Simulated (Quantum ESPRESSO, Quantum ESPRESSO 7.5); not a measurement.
**Hf(0001), 5 layers against a metal electrode, stepped through the charge of the slab**

Aim: how the results for Hf(0001), 5 layers against a metal electrode change with the charge of the slab.

Program: Quantum ESPRESSO 7.5. Level of theory: plane-wave DFT, PBE, GBRV ultrasoft pseudopotentials. Results are calculated unless marked as measured.

### 1. Set-up

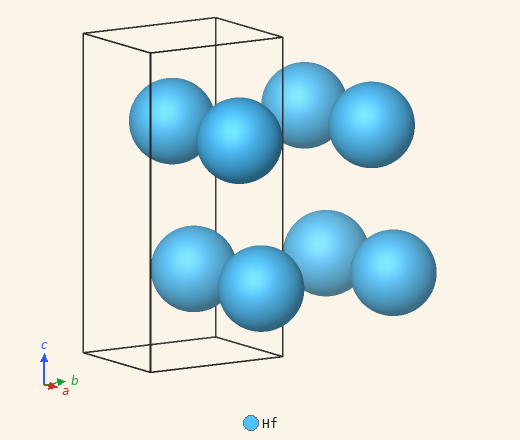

The starting structure, seen from the side, with the c axis up (hafnium blue). 2×2×1 cells are drawn.

Coordinates:

```cif
data_structure
_symmetry_space_group_name_H-M 'P 1'
_symmetry_Int_Tables_number 1
_cell_length_a 3.2000
_cell_length_b 3.2000
_cell_length_c 5.0624
_cell_angle_alpha 90.000
_cell_angle_beta 90.000
_cell_angle_gamma 120.000
_cell_volume 44.89
loop_
_atom_site_label
_atom_site_type_symbol
_atom_site_fract_x
_atom_site_fract_y
_atom_site_fract_z
_atom_site_occupancy
Hf1 Hf 0.33333 0.66667 0.25000 1
Hf2 Hf 0.66667 0.33333 0.75000 1
```

Set-up: The slab is relaxed neutral, then held. ESM with bc3: vacuum below and a metal electrode about 6 Å above the top atoms. Cold smearing of 0.02 Ry. Charges are set per cell from the starting area. The slabs take the lattice constants of the bulk relaxed by the same program.

Members 2, 3, 4.5, 6, 7 and 8 took the same steps and show in the table alone.

### 2. Variable-cell relaxation of the reference

The bulk crystal is relaxed in cell and atoms; the members are built on its lattice constants.

ref.vc.in reads:

```
&control
  prefix = 'ref.vc'
  outdir = './out'
  pseudo_dir = './pseudo'
  nstep = 40
  forc_conv_thr = 0.0003
  calculation = 'vc-relax'
/
&system
  ibrav = 0
  nat = 2
  ntyp = 1
  ecutwfc = 50
  ecutrho = 250
  occupations = 'smearing'
  smearing = 'mv'
  degauss = 0.02
/
&electrons
  conv_thr = 1e-09
  mixing_beta = 0.4
  electron_maxstep = 120
/
&ions
/
&cell
  press_conv_thr = 0.3
/
ATOMIC_SPECIES
  Hf  178.4900  hf_pbe_v1.uspp.F.UPF
CELL_PARAMETERS angstrom
  3.20000000000000 0.00000000000000 0.00000000000000
  -1.60000000000000 2.77128129211020 0.00000000000000
  0.00000000000000 0.00000000000000 5.06240000000000
ATOMIC_POSITIONS crystal
  Hf  0.333333333333 0.666666666667 0.250000000000
  Hf  0.666666666667 0.333333333333 0.750000000000
K_POINTS automatic
  15 15 8 0 0 0
```

Run with:

```console
OMP_NUM_THREADS=1 mpirun -n 4 pw.x -nk 4 -in ref.vc.in > ref.vc.out
```

What it wrote:

```text
Program PWSCF v.7.5 starts
[citation notice left out]

     Parallel version (MPI & OpenMP), running on       4 processor cores
     Number of MPI processes:                 4
     Threads/MPI process:                     1

     MPI processes distributed on     1 nodes
[...]
Current dimensions of program PWSCF are:
     Max number of different atomic species (ntypx) = 10
     Max number of k-points (npk) =  40000
     Max angular momentum in pseudopotentials (lmaxx) =  4
     Message from routine setup:
     using ibrav=0 with symmetry is DISCOURAGED, use correct ibrav instead

     K-points division:     npool     =       4
     Subspace diagonalization in iterative solution of the eigenvalue problem:
     a serial algorithm will be used

     G-vector sticks info
     --------------------
     sticks:   dense  smooth     PW     G-vecs:    dense   smooth      PW
     Sum         637     499    151                20197    14449    2429

     Using Slab Decomposition

     bravais-lattice index     =            0
     lattice parameter (alat)  =       6.0471  a.u.
     unit-cell volume          =     302.9589 (a.u.)^3
     number of atoms/cell      =            2
     number of atomic types    =            1
     number of electrons       =        24.00
     number of Kohn-Sham states=           16
     kinetic-energy cutoff     =      50.0000  Ry
     charge density cutoff     =     250.0000  Ry
     scf convergence threshold =      1.0E-09
     mixing beta               =       0.4000
     number of iterations used =            8  plain     mixing
     energy convergence thresh.=      1.0E-04
     force convergence thresh. =      3.0E-04
     press convergence thresh. =      3.0E-01
     Exchange-correlation= SLA  PW   PBE  PBE
                           (   1   4   3   4   0   0   0)
     nstep                     =           40

     celldm(1)=   6.047124  celldm(2)=   0.000000  celldm(3)=   0.000000
     celldm(4)=   0.000000  celldm(5)=   0.000000  celldm(6)=   0.000000

     crystal axes: (cart. coord. in units of alat)
               a(1) = (   1.000000   0.000000   0.000000 )
               a(2) = (  -0.500000   0.866025   0.000000 )
               a(3) = (   0.000000   0.000000   1.582000 )

     reciprocal axes: (cart. coord. in units 2 pi/alat)
               b(1) = (  1.000000  0.577350 -0.000000 )
               b(2) = (  0.000000  1.154701  0.000000 )
               b(3) = (  0.000000 -0.000000  0.632111 )

     PseudoPot. # 1 for Hf read from file:
     ./pseudo/hf_pbe_v1.uspp.F.UPF
     Pseudo is Ultrasoft + core correction, Zval = 12.0
     Generated by new atomic code, or converted to UPF format
     Using radial grid of  921 points,  8 beta functions with:
                l(1) =   0
                l(2) =   0
                l(3) =   0
                l(4) =   1
                l(5) =   1
                l(6) =   2
                l(7) =   2
                l(8) =   3
     Q(r) pseudized with  6 coefficients,  rinner =    1.200   1.200   1.200
                                                       1.200   1.200   1.200
                                                       1.200

     atomic species   valence    mass     pseudopotential
     Hf               12.00   178.49000     Hf( 1.00)

     24 Sym. Ops., with inversion, found (12 have fractional translation)

   Cartesian axes

     site n.     atom                  positions (alat units)
         1        Hf     tau(   1) = (  -0.0000000   0.5773503   0.3955000  )
         2        Hf     tau(   2) = (   0.5000000   0.2886751   1.1865000  )

     number of k points=   135  Marzari-Vanderbilt smearing, width (Ry)=  0.0200

     Number of k-points >= 100: set verbosity='high' to print them.

     Dense  grid:    20197 G-vectors     FFT dimensions: (  32,  32,  50)

     Smooth grid:    14449 G-vectors     FFT dimensions: (  27,  27,  48)

     Estimated max dynamical RAM per process >      66.17 MB

     Estimated total dynamical RAM >     249.91 MB

     Check: negative core charge=   -0.000001

     Initial potential from superposition of free atoms

     starting charge      20.0000, renormalised to      24.0000

     negative rho (up, down):  2.622E-01 0.000E+00
     Starting wfcs are   26 randomized atomic wfcs

     total cpu time spent up to now is        1.7 secs

     per-process dynamical memory:    40.7 Mb

     Self-consistent Calculation

     iteration #  1     ecut=    50.00 Ry     beta= 0.40
     Davidson diagonalization with overlap
     ethr =  1.00E-02,  avg # of iterations =  2.0

     negative rho (up, down):  2.352E-01 0.000E+00

     total cpu time spent up to now is        2.8 secs

     total energy              =    -318.07409640 Ry
     estimated scf accuracy    <       4.64243101 Ry

     iteration #  2     ecut=    50.00 Ry     beta= 0.40
[...]
negative rho (up, down):  2.229E-01 0.000E+00

[...]
total energy              =    -317.74093872 Ry
     estimated scf accuracy    <       0.85278930 Ry

     iteration #  3     ecut=    50.00 Ry     beta= 0.40
[...]
negative rho (up, down):  2.280E-01 0.000E+00

[...]
total energy              =    -317.92710501 Ry
     estimated scf accuracy    <       0.00869894 Ry

     iteration #  4     ecut=    50.00 Ry     beta= 0.40
[...]
negative rho (up, down):  2.299E-01 0.000E+00

[...]
total energy              =    -317.92997214 Ry
     estimated scf accuracy    <       0.00131644 Ry

     iteration #  5     ecut=    50.00 Ry     beta= 0.40
[...]
negative rho (up, down):  2.295E-01 0.000E+00

[...]
total energy              =    -317.93005688 Ry
     estimated scf accuracy    <       0.00006277 Ry

     iteration #  6     ecut=    50.00 Ry     beta= 0.40
[...]
negative rho (up, down):  2.295E-01 0.000E+00

[...]
total energy              =    -317.93007850 Ry
     estimated scf accuracy    <       0.00003398 Ry

     iteration #  7     ecut=    50.00 Ry     beta= 0.40
[...]
negative rho (up, down):  2.295E-01 0.000E+00

[...]
total energy              =    -317.93008289 Ry
     estimated scf accuracy    <       0.00000089 Ry

     iteration #  8     ecut=    50.00 Ry     beta= 0.40
[...]
negative rho (up, down):  2.295E-01 0.000E+00

[...]
number of scf cycles    =   2
     number of bfgs steps    =   1

     enthalpy           old  =    -317.9300830732 Ry
     enthalpy           new  =    -317.9301262879 Ry

     CASE: enthalpy          _new < enthalpy          _old

     new trust radius        =       0.0040388697 bohr
     new conv_thr            =            1.0E-11 Ry

     new unit-cell volume =    305.07050 a.u.^3 (    45.20678 Ang^3 )
     density =     13.11262 g/cm^3

CELL_PARAMETERS (angstrom)
   3.208011733   0.000000000   0.000000000
  -1.604005866   2.778219656   0.000000000
  -0.000000000  -0.000000000   5.072254997

ATOMIC_POSITIONS (crystal)
Hf               0.3333333333        0.6666666667        0.2500000000
Hf               0.6666666667        0.3333333333        0.7500000000

[...]
NEW-OLD atomic charge density approx. for the potential
     New effective cutoffs (rho, wfc):  248.94   49.80

     Check: negative core charge=   -0.000002

     negative rho (up, down):  2.296E-01 0.000E+00

     total cpu time spent up to now is       21.1 secs

     per-process dynamical memory:    75.6 Mb

     Self-consistent Calculation

     iteration #  1     ecut=    50.00 Ry     beta= 0.40
     Davidson diagonalization with overlap
     ethr =  1.00E-06,  avg # of iterations =  2.0

     Threshold (ethr) on eigenvalues was too large:
     Diagonalizing with lowered threshold

     Davidson diagonalization with overlap
     ethr =  6.60E-09,  avg # of iterations =  3.0

     negative rho (up, down):  2.296E-01 0.000E+00

     total cpu time spent up to now is       23.4 secs

     total energy              =    -317.93013753 Ry
     estimated scf accuracy    <       0.00000125 Ry

[...]
iteration #  6     ecut=    50.00 Ry     beta= 0.40
[...]
negative rho (up, down):  2.296E-01 0.000E+00

[...]
End of self-consistent calculation

     Number of k-points >= 100: set verbosity='high' to print the bands.

     the Fermi energy is    14.5919 ev

!    total energy              =    -317.93013756 Ry
     estimated scf accuracy    <          1.9E-12 Ry
     smearing contrib. (-TS)   =      -0.00019458 Ry
     internal energy E=F+TS    =    -317.92994297 Ry

     The total energy is F=E-TS. E is the sum of the following terms:
     one-electron contribution =     -38.56810227 Ry
     hartree contribution      =      27.71573510 Ry
     xc contribution           =    -151.42462111 Ry
     ewald contribution        =    -155.65295469 Ry

     convergence has been achieved in   6 iterations

     negative rho (up, down):  2.296E-01 0.000E+00

     Forces acting on atoms (cartesian axes, Ry/au):

     atom    1 type  1   force =     0.00000000   -0.00000000   -0.00000000
     atom    2 type  1   force =    -0.00000000    0.00000000    0.00000000

     Total force =     0.000000     Total SCF correction =     0.000000

     Computing stress (Cartesian axis) and pressure

     negative rho (up, down):  2.296E-01 0.000E+00
          total   stress  (Ry/bohr**3)                   (kbar)     P=       -0.02
   0.00000170   0.00000000   0.00000000            0.25        0.00        0.00
   0.00000000   0.00000170   0.00000000            0.00        0.25        0.00
   0.00000000  -0.00000000  -0.00000376            0.00       -0.00       -0.55

     Energy error            =      1.1E-05 Ry
     Gradient error          =      2.2E-27 Ry/Bohr
     Cell gradient error     =      5.5E-01 kbar

     number of scf cycles    =   3
     number of bfgs steps    =   2

     enthalpy           old  =    -317.9301262879 Ry
     enthalpy           new  =    -317.9301375558 Ry

     CASE: enthalpy          _new < enthalpy          _old

     new trust radius        =       0.0002960980 bohr
     new conv_thr            =            1.0E-11 Ry

     new unit-cell volume =    305.07970 a.u.^3 (    45.20815 Ang^3 )
     density =     13.11222 g/cm^3

CELL_PARAMETERS (angstrom)
   3.208196118   0.000000000   0.000000000
  -1.604098059   2.778379338   0.000000000
  -0.000000000  -0.000000000   5.071825058

ATOMIC_POSITIONS (crystal)
Hf               0.3333333333        0.6666666667        0.2500000000
Hf               0.6666666667        0.3333333333        0.7500000000

[...]
NEW-OLD atomic charge density approx. for the potential
     New effective cutoffs (rho, wfc):  248.98   49.81

     Check: negative core charge=   -0.000002

     negative rho (up, down):  2.296E-01 0.000E+00

     total cpu time spent up to now is       29.9 secs

     per-process dynamical memory:    75.6 Mb

[...]
!    total energy              =    -317.93013769 Ry
[...]
Total force =     0.000000     Total SCF correction =     0.000000
[...]
number of bfgs steps    =   3
[...]
new trust radius        =       0.0003257404 bohr
[...]
!    total energy              =    -317.93013780 Ry
[...]
Total force =     0.000000     Total SCF correction =     0.000000
[...]
number of bfgs steps    =   4
[...]
new trust radius        =       0.0004886553 bohr
[...]
!    total energy              =    -317.93013789 Ry
[...]
Total force =     0.000000     Total SCF correction =     0.000000
[...]
Self-consistent Calculation

     iteration #  1     ecut=    50.00 Ry     beta= 0.40
     Davidson diagonalization with overlap
     c_bands:  1 eigenvalues not converged
     c_bands:  1 eigenvalues not converged
     ethr =  1.00E-06,  avg # of iterations = 10.7

     negative rho (up, down):  2.350E-01 0.000E+00

     total cpu time spent up to now is       49.4 secs

     total energy              =    -318.03525944 Ry
     estimated scf accuracy    <       4.75266023 Ry

[...]
iteration # 12     ecut=    50.00 Ry     beta= 0.40
[...]
negative rho (up, down):  2.296E-01 0.000E+00

[...]
End of self-consistent calculation

     Number of k-points >= 100: set verbosity='high' to print the bands.

     the Fermi energy is    14.5919 ev

!    total energy              =    -317.93013800 Ry
     estimated scf accuracy    <          1.9E-13 Ry
     smearing contrib. (-TS)   =      -0.00019595 Ry
     internal energy E=F+TS    =    -317.92994205 Ry

     The total energy is F=E-TS. E is the sum of the following terms:
     one-electron contribution =     -38.57015007 Ry
     hartree contribution      =      27.71645689 Ry
     xc contribution           =    -151.42457601 Ry
     ewald contribution        =    -155.65167286 Ry

     convergence has been achieved in  12 iterations

     negative rho (up, down):  2.296E-01 0.000E+00

     Forces acting on atoms (cartesian axes, Ry/au):

     atom    1 type  1   force =    -0.00000000   -0.00000000   -0.00000000
     atom    2 type  1   force =     0.00000000    0.00000000    0.00000000

     Total force =     0.000000     Total SCF correction =     0.000000

     Computing stress (Cartesian axis) and pressure

     negative rho (up, down):  2.296E-01 0.000E+00
          total   stress  (Ry/bohr**3)                   (kbar)     P=        0.02
   0.00000057   0.00000000  -0.00000000            0.08        0.00       -0.00
   0.00000000   0.00000057   0.00000000            0.00        0.08        0.00
  -0.00000000   0.00000000  -0.00000071           -0.00        0.00       -0.10

[...]
=------------------------------------------------------------------------------=
   JOB DONE.
=------------------------------------------------------------------------------=
[...]
```

It took 64 s on 4 MPI ranks of Intel Xeon Platinum 8375C at 2.90GHz (Ice Lake), shared host; peak memory 0.45 GiB.

Relaxation path:

```
step  energy less that of the first step (eV)  largest force (eV/Å)  volume (Å³)
   1                                   0.0000                0.0000        44.89
   2                                  -0.0006                0.0000        45.07
   3                                  -0.0007                0.0000        45.21
   4                                  -0.0007                0.0000        45.21
   5                                  -0.0007                0.0000        45.21
   6                                  -0.0007                0.0000        45.21
   7                                  -0.0007                0.0000        45.21
```

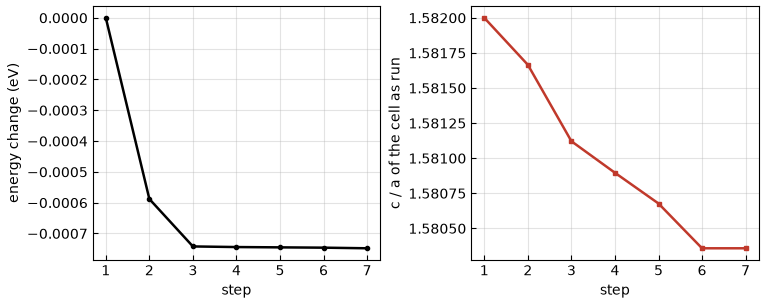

Energy and cell shape along the relaxation.

```
conventional cell, symmetrised  before  after  change
                         a (Å)   3.200  3.209  +0.3 %
                         b (Å)   3.200  3.209  +0.3 %
                         c (Å)   5.062  5.071  +0.2 %
              volume (Å³/atom)   22.45  22.60  +0.7 %
```

Final coordinates:

```cif
data_structure
_symmetry_space_group_name_H-M 'P 1'
_symmetry_Int_Tables_number 1
_cell_length_a 3.2085
_cell_length_b 3.2085
_cell_length_c 5.0706
_cell_angle_alpha 90.000
_cell_angle_beta 90.000
_cell_angle_gamma 120.000
_cell_volume 45.21
loop_
_atom_site_label
_atom_site_type_symbol
_atom_site_fract_x
_atom_site_fract_y
_atom_site_fract_z
_atom_site_occupancy
Hf1 Hf 0.33333 0.66667 0.25000 1
Hf2 Hf 0.66667 0.33333 0.75000 1
```

 The last row is no step: it is a fresh SCF in the final cell with a new plane-wave basis, -0 meV from the row before.

This step gave:

```
free energy  : -4325.6599 eV
Fermi energy : 14.59 eV
```

(Part 1 of 4 ends here.)

[Logs are printed without paths, hosts, clocks, repeated set-up lines and the standing remarks that a program may print on its own settings, such as how far it seeks lower states.]

[Hosts, paths, dates, database ids (printed as entryN), source tags and the programs' standing remarks are cut or masked in the printed files.]

[Maps of the electrostatic potential energy from the unnamed code leave out the sawtooth potential of an applied field or a dipole correction, so their vacuum need not be flat; planar profiles and work functions include it.]
